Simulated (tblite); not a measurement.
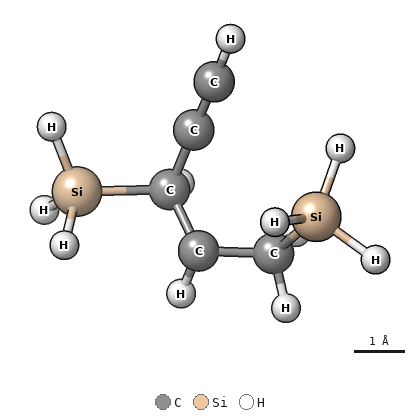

Fig. 1: The structure as given in the input (ball-and-stick view, seen at a tilt). Bond lengths as drawn: C–C 1.22 to 1.50 Å, C–H 1.06 to 1.13 Å, C–Si 1.86 to 1.87 Å and H–Si 1.47 to 1.49 Å.

C5H11Si2: geometry relaxation

The run: geometry relaxation of C5H11Si2, multiplicity 2. Method and program: GFN2-xTB geometry optimisation, gas phase (tblite 0.8.0).

It belongs to a series of runs on one base structure; here: H removed from sp3 C.

### Input
```
{"job": {"kind": "relax", "xc": "GFN2-xTB", "basis": "xTB"}, "charge": 0, "multiplicity": 2}
C     -0.339700     2.368700    -0.514800
C     -0.636700     1.203000    -0.697400
C     -0.974000    -0.217200    -0.875500
Si    -2.658600    -0.435500    -0.085200
C     -0.010100    -1.070600    -0.137100
C      1.411700    -0.910800    -0.587600
Si     2.368500     0.394200     0.319600
H     -0.113000     3.396700    -0.365900
H     -1.037600    -0.430800    -1.964000
H     -3.339700     0.848800     0.107200
H     -2.442700    -1.144800     1.185300
H     -3.462800    -1.300600    -0.964300
H     -0.283400    -2.133500    -0.387400
H      1.540300    -0.760900    -1.686600
H      1.892100    -1.904200    -0.382200
H      3.747400    -0.137800     0.475300
H      2.462600     1.665000    -0.410500
H      1.866900     0.576800     1.694500
```

The first line tells a small driver script what to run in tblite; the rest is the geometry in Å.

Run on 1 CPU thread, shared host.

Launch command:
```bash
OMP_NUM_THREADS=1 python <driver script> task.json out
```

### Output
```
step      E/eV     max force
  0    -532.98205    3.451
  1    -533.22790    3.438
  2    -533.24274    5.043
  3    -533.45462    0.708
  4    -533.48916    0.491
  5    -533.52410    0.507
  6    -533.54611    0.510
  7    -533.57771    0.421
  8    -533.59891    0.267
  9    -533.61329    0.298
 10    -533.62386    0.303
 11    -533.63295    0.280
 12    -533.63957    0.199
 13    -533.64418    0.198
 14    -533.64829    0.172
 15    -533.65288    0.222
 16    -533.65711    0.200
 17    -533.66016    0.122
 18    -533.66240    0.126
 19    -533.66485    0.127
 20    -533.66789    0.156
 21    -533.67123    0.149
 22    -533.67439    0.257
 23    -533.67746    0.185
 24    -533.68130    0.258
 25    -533.68740    0.246
 26    -533.69445    0.203
 27    -533.70169    0.148
 28    -533.70754    0.143
 29    -533.71023    0.435
 30    -533.71075    0.318
 31    -533.71607    0.133
 32    -533.71865    0.148
 33    -533.72619    0.134
 34    -533.72811    0.131
 35    -533.73236    0.095
 36    -533.73398    0.072
 37    -533.73526    0.078
 38    -533.73625    0.068
 39    -533.73747    0.086
 40    -533.73866    0.075
 41    -533.73984    0.079
 42    -533.74111    0.097
 43    -533.74265    0.099
 44    -533.74422    0.105
 45    -533.74555    0.073
 46    -533.74666    0.082
 47    -533.74798    0.094
 48    -533.74998    0.133
 49    -533.75257    0.142
 50    -533.75494    0.084
 51    -533.75650    0.079
 52    -533.75757    0.074
 53    -533.75881    0.095
 54    -533.76058    0.104
 55    -533.76256    0.110
 56    -533.76403    0.111
 57    -533.76559    0.088
 58    -533.76690    0.076
 59    -533.76796    0.075
 60    -533.76905    0.083
 61    -533.76987    0.067
 62    -533.77042    0.046
 63    -533.77089    0.053
 64    -533.77142    0.060
 65    -533.77207    0.067
 66    -533.77278    0.056
 67    -533.77349    0.053
 68    -533.77415    0.062
 69    -533.77483    0.094
 70    -533.77549    0.084
 71    -533.77630    0.074
 72    -533.77734    0.100
 73    -533.77879    0.115
 74    -533.78113    0.139
 75    -533.78350    0.113
 76    -533.78548    0.082
 77    -533.78718    0.082
 78    -533.78898    0.130
 79    -533.78988    0.164
 80    -533.79256    0.107
 81    -533.79385    0.060
 82    -533.79504    0.071
 83    -533.79548    0.070
 84    -533.79674    0.068
 85    -533.79844    0.059
 86    -533.79933    0.048
 87    -533.79999    0.066
 88    -533.80063    0.057
 89    -533.80131    0.059
 90    -533.80202    0.075
 91    -533.80286    0.072
 92    -533.80387    0.103
 93    -533.80524    0.089
 94    -533.80651    0.079
 95    -533.80774    0.128
 96    -533.80875    0.110
 97    -533.81058    0.114
 98    -533.81403    0.144
 99    -533.81624    0.128
100    -533.81990    0.165
101    -533.82338    0.179
102    -533.82710    0.152
103    -533.83209    0.208
104    -533.83297    0.673
105    -533.83787    0.217
106    -533.84006    0.530
107    -533.84303    0.070
108    -533.84565    0.258
109    -533.84885    0.364
110    -533.85222    0.159
111    -533.85410    0.108
112    -533.85516    0.201
113    -533.85652    0.096
114    -533.85812    0.073
115    -533.86105    0.116
116    -533.86398    0.123
117    -533.86849    0.135
118    -533.87274    0.137
119    -533.87574    0.238
120    -533.87812    0.134
121    -533.88036    0.105
122    -533.88402    0.186
123    -533.88765    0.276
124    -533.89271    0.284
125    -533.89973    0.197
126    -533.90701    0.224
127    -533.91407    0.212
128    -533.91773    0.213
129    -533.92302    0.123
130    -533.92568    0.140
131    -533.92795    0.124
132    -533.93024    0.136
133    -533.93388    0.109
134    -533.93767    0.110
135    -533.94002    0.117
136    -533.94218    0.108
137    -533.94443    0.100
138    -533.94677    0.083
139    -533.94857    0.103
140    -533.94977    0.103
141    -533.95178    0.093
142    -533.95441    0.131
143    -533.95770    0.180
144    -533.96255    0.261
145    -533.96842    0.233
146    -533.97432    0.199
147    -533.97676    0.197
148    -533.98007    0.282
149    -533.98323    0.146
150    -533.98599    0.157
151    -533.98986    0.116
152    -533.99306    0.187
153    -533.99525    0.125
154    -533.99687    0.090
155    -534.00013    0.236
156    -534.00253    0.239
157    -534.00566    0.131
158    -534.00816    0.127
159    -534.01067    0.186
160    -534.01277    0.232
161    -534.01488    0.150
162    -534.01669    0.100
163    -534.01844    0.096
164    -534.02042    0.206
165    -534.02279    0.194
166    -534.02537    0.254
167    -534.02785    0.108
168    -534.02993    0.084
169    -534.03157    0.112
170    -534.03278    0.128
171    -534.03370    0.074
172    -534.03438    0.060
173    -534.03518    0.104
174    -534.03603    0.113
175    -534.03762    0.105
176    -534.03948    0.082
177    -534.04096    0.071
178    -534.04179    0.052
179    -534.04230    0.045
180    -534.04285    0.039
181    -534.04344    0.049
182    -534.04407    0.058
183    -534.04480    0.067
184    -534.04562    0.075
185    -534.04648    0.079
186    -534.04736    0.069
187    -534.04827    0.059
188    -534.04933    0.073
189    -534.05053    0.063
190    -534.05170    0.093
191    -534.05252    0.095
192    -534.05333    0.092
193    -534.05395    0.053
194    -534.05447    0.050
195    -534.05484    0.067
196    -534.05527    0.039
197    -534.05551    0.041
198    -534.05567    0.047
199    -534.05576    0.024
200    -534.05584    0.023
201    -534.05594    0.025
202    -534.05604    0.023
203    -534.05612    0.017
204    -534.05616    0.012
205    -534.05619    0.014
206    -534.05621    0.015
207    -534.05622    0.013
208    -534.05622    0.009
```

### Trajectory as extended XYZ (Å, eV, eV/Å), 6 of the 209 frames kept, from step=0 to step=208
```
18
Properties=species:S:1:pos:R:3:forces:R:3 step=0 energy=-532.98205
C    -0.3397    2.3687   -0.5148   -0.4260  -1.3780  -0.2500
C    -0.6367    1.2030   -0.6974    0.5060   1.2560  -0.0800
C    -0.9740   -0.2172   -0.8755    0.2460   1.8570   0.2750
Si   -2.6586   -0.4355   -0.0852   -1.1720  -0.4150   0.4990
C    -0.0101   -1.0706   -0.1371    0.4600  -1.6220  -3.0110
C     1.4117   -0.9108   -0.5876    0.1730  -1.5550  -0.0060
Si    2.3685    0.3942    0.3196    1.0490   0.8260   0.8700
H    -0.1130    3.3967   -0.3659   -0.1140  -0.5270  -0.0640
H    -1.0376   -0.4308   -1.9640    0.2430  -0.0160   0.4050
H    -3.3397    0.8488    0.1072    0.0400  -0.1110  -0.0110
H    -2.4427   -1.1448    1.1853   -0.1250   0.1560  -0.0690
H    -3.4628   -1.3006   -0.9643   -0.0110   0.0570   0.0600
H    -0.2834   -2.1335   -0.3874   -0.1160   0.6350   1.1590
H     1.5403   -0.7609   -1.6866   -0.4240   0.0640   0.5900
H     1.8921   -1.9042   -0.3822   -0.0800   0.7550  -0.1200
H     3.7474   -0.1378    0.4753   -0.1580   0.1340  -0.0660
H     2.4626    1.6650   -0.4105   -0.0480  -0.1370   0.0750
H     1.8669    0.5768    1.6945   -0.0430   0.0220  -0.2580
18
Properties=species:S:1:pos:R:3:forces:R:3 step=42 energy=-533.74111
C    -0.2998    2.3442   -0.5304   -0.0190   0.0190   0.0040
C    -0.6192    1.2055   -0.7240    0.0160   0.0080   0.0210
C    -1.0002   -0.1793   -0.9277    0.0180   0.0130  -0.0230
Si   -2.6946   -0.4845   -0.0858    0.0060  -0.0130   0.0030
C     0.0555   -1.1061   -0.4313    0.0220   0.0410  -0.0260
C     1.4596   -0.9524   -0.8068    0.0110   0.0320   0.0390
Si    2.3721    0.2993    0.3809    0.0030  -0.0350  -0.0260
H    -0.0342    3.3463   -0.3698    0.0090   0.0050  -0.0020
H    -1.1080   -0.3030   -2.0179   -0.0280  -0.0080  -0.0270
H    -3.4534    0.7600   -0.0394   -0.0550   0.0520  -0.0450
H    -2.4428   -0.9539    1.2734   -0.0200  -0.0170   0.0930
H    -3.4167   -1.5064   -0.8385   -0.0390  -0.0710  -0.0390
H    -0.1779   -1.7600    0.3936    0.0330   0.0020  -0.0100
H     1.5617   -0.5744   -1.8263   -0.0230  -0.0160   0.0470
H     1.9745   -1.9132   -0.7393    0.0130   0.0520  -0.0010
H     3.7225   -0.2069    0.6501   -0.0160  -0.0250   0.0030
H     2.4826    1.6053   -0.2641    0.0070  -0.0400   0.0090
H     1.6095    0.3861    1.6268    0.0640   0.0020  -0.0200
18
Properties=species:S:1:pos:R:3:forces:R:3 step=83 energy=-533.79548
C    -0.3606    2.4396   -0.3894    0.0050  -0.0050   0.0170
C    -0.7024    1.3115   -0.6060    0.0130  -0.0220  -0.0120
C    -1.0346   -0.0738   -0.8851    0.0070  -0.0170  -0.0200
Si   -2.7488   -0.5325   -0.1647    0.0160  -0.0130   0.0300
C     0.0264   -0.9773   -0.3613    0.0070  -0.0140   0.0310
C     1.4103   -0.9254   -0.8287    0.0000  -0.0090  -0.0160
Si    2.5045    0.1806    0.3330    0.0460   0.0400   0.0350
H    -0.0805    3.4332   -0.2025   -0.0170   0.0010   0.0250
H    -1.0774   -0.1582   -1.9830    0.0220  -0.0060  -0.0240
H    -3.7921    0.3508   -0.6859    0.0470   0.0230  -0.0060
H    -2.6625   -0.4314    1.2930   -0.0380   0.0180   0.0050
H    -3.0142   -1.9180   -0.5544   -0.0260  -0.0300  -0.0090
H    -0.1655   -1.5439    0.5367   -0.0350   0.0430   0.0010
H     1.4684   -0.5383   -1.8461    0.0070   0.0180  -0.0060
H     1.8580   -1.9216   -0.8150   -0.0230  -0.0190  -0.0070
H     3.8201   -0.4527    0.4775   -0.0030   0.0000  -0.0270
H     2.6743    1.5121   -0.2419   -0.0430  -0.0170  -0.0080
H     1.8679    0.2518    1.6475    0.0130   0.0090  -0.0100
18
Properties=species:S:1:pos:R:3:forces:R:3 step=125 energy=-533.89973
C    -0.6326    2.4836    0.1658   -0.0530  -0.1000  -0.1110
C    -0.7907    1.3838   -0.2880    0.0560   0.1840   0.0420
C    -0.9127    0.0176   -0.7608    0.0600  -0.0190  -0.0390
Si   -2.7513   -0.5039   -0.5186   -0.1280   0.0600   0.0200
C     0.0358   -0.8550   -0.0328    0.0420  -0.0990   0.0680
C     1.3490   -1.1925   -0.5805    0.0820  -0.0630  -0.0850
Si    2.6462    0.1323   -0.0247    0.1430   0.0430  -0.1160
H    -0.5095    3.4705    0.5031   -0.0050  -0.0520   0.0350
H    -0.6751    0.0051   -1.8338    0.0300   0.0190   0.0700
H    -3.5308    0.1228   -1.5961    0.0340  -0.0490   0.0900
H    -3.1883    0.0096    0.7822   -0.0110  -0.0430  -0.0290
H    -2.8970   -1.9591   -0.5519    0.0710   0.0050  -0.0550
H    -0.1342   -1.0369    1.0192   -0.0170   0.0760  -0.0870
H     1.3415   -1.2256   -1.6718   -0.0930   0.0520  -0.0030
H     1.7180   -2.1639   -0.2349   -0.1320   0.0780   0.0810
H     3.9314   -0.2281   -0.6490   -0.0880   0.0530   0.0750
H     2.2436    1.4786   -0.4316   -0.0130  -0.1140  -0.0500
H     2.7477    0.0675    1.4279    0.0220  -0.0320   0.0920
18
Properties=species:S:1:pos:R:3:forces:R:3 step=166 energy=-534.02537
C    -0.9119    2.7646    0.2905    0.0130   0.2390   0.0840
C    -0.8829    1.6621   -0.1735   -0.0320  -0.1260  -0.0260
C    -0.8012    0.3148   -0.6682    0.0590   0.0650   0.0400
Si   -2.5065   -0.5843   -0.6732   -0.0050  -0.0560   0.0240
C     0.0009   -0.5627    0.2018    0.0400  -0.0300  -0.0530
C     1.1374   -1.3217   -0.3238    0.0410   0.0670   0.0100
Si    2.6639   -0.1273   -0.2913   -0.0210  -0.0190  -0.0030
H    -0.9144    3.7442    0.6681   -0.0440  -0.0310  -0.0050
H    -0.3953    0.3335   -1.6820   -0.0100  -0.0310  -0.0570
H    -3.5383    0.1821   -1.3794    0.0250   0.0030  -0.0590
H    -2.9431   -0.7602    0.7098    0.0320  -0.0170   0.0100
H    -2.2409   -1.8550   -1.3517   -0.0600   0.0120   0.0160
H    -0.0822   -0.4214    1.2672   -0.0090  -0.0220  -0.0060
H     0.9593   -1.6555   -1.3492   -0.0070   0.0200   0.0870
H     1.3616   -2.1914    0.2947   -0.0150  -0.0140  -0.0460
H     3.7714   -0.7151   -1.0562   -0.0390   0.0330   0.0310
H     2.2605    1.1573   -0.8699    0.0360  -0.0870  -0.0130
H     3.0529    0.0425    1.1100   -0.0040  -0.0060  -0.0360
18
Properties=species:S:1:pos:R:3:forces:R:3 step=208 energy=-534.05622
C    -1.2280    2.8520    0.3785    0.0010   0.0080   0.0030
C    -0.9996    1.7721   -0.0885   -0.0010  -0.0070  -0.0020
C    -0.7436    0.4600   -0.6137    0.0030  -0.0020   0.0020
Si   -2.3773   -0.5773   -0.6917   -0.0020  -0.0010   0.0000
C     0.0637   -0.4051    0.2561    0.0020  -0.0010  -0.0020
C     1.0825   -1.3061   -0.2874    0.0000  -0.0010   0.0010
Si    2.7390   -0.3230   -0.3859   -0.0020  -0.0010   0.0000
H    -1.4141    3.8062    0.7720    0.0010  -0.0020   0.0020
H    -0.3164    0.5349   -1.6166   -0.0010  -0.0010   0.0000
H    -3.3866    0.0789   -1.5320   -0.0010  -0.0010  -0.0020
H    -2.8831   -0.7085    0.6712    0.0010   0.0010   0.0000
H    -2.0119   -1.8633   -1.2866    0.0010   0.0000  -0.0020
H     0.0198   -0.2427    1.3201   -0.0040   0.0000   0.0010
H     0.8097   -1.6479   -1.2868    0.0000  -0.0010  -0.0020
H     1.2232   -2.1828    0.3458    0.0000   0.0040   0.0020
H     3.7843   -1.1501   -0.9954    0.0000  -0.0020   0.0020
H     2.5054    0.8619   -1.2104    0.0010   0.0040  -0.0020
H     3.1243    0.0472    0.9747    0.0000   0.0020  -0.0030
```

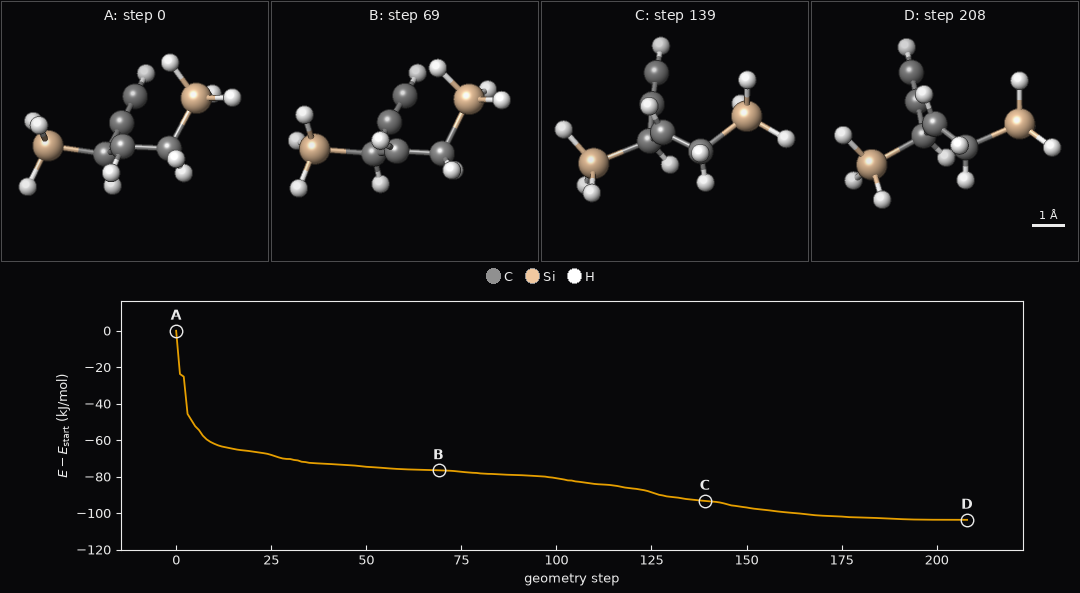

Fig. 2: Frames of the relaxation (ball-and-stick view, seen at a tilt) above the curves, on which the letters mark them (steps are counted from 0).

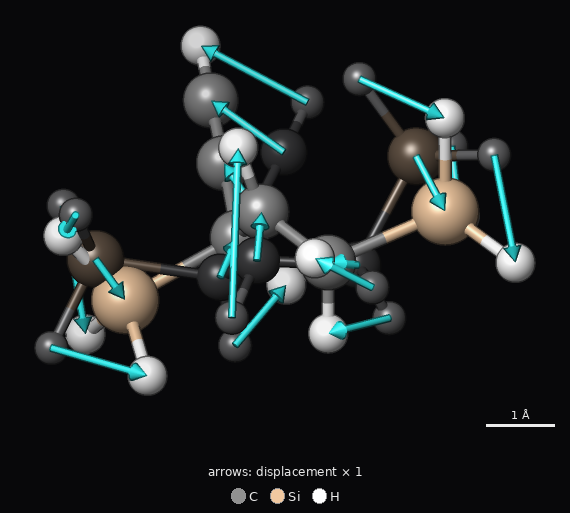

Fig. 3: Start (faint) and end (solid) with the displacements as teal arrows, at true length (ball-and-stick view, seen at a tilt). The two geometries are laid on each other by the best rigid fit. H13 moves most after the best rigid fit: 2.59 Å. Largest moves by element: H 2.59 Å, C 1.35 Å, Si 0.97 Å. Among the contacts that change: C6–Si7 1.855 → 1.929 Å, C3–Si4 1.874 → 1.937 Å, C5–H13 1.126 → 1.077 Å, C5–C6 1.500 → 1.465 Å. Among the angles that change: C6–C5–H13 105.3° → 119.2°, C3–C5–H13 105.9° → 118.3°, Si4–C3–C5 107.9° → 99.9°. Over 208 geometry steps the energy falls by 103.6 kJ/mol. The largest force component goes from 3 to 0.008 eV/Å. (Atoms are counted from 1 in the order of the input.)

### Summary

```tsv
quantity	value
outcome	converged
total energy	−534.0562 eV
wall time	1.8 s
peak memory	0.17 GiB
```

Hardware used: one thread of Arm Neoverse V1. The machine was shared with other jobs.
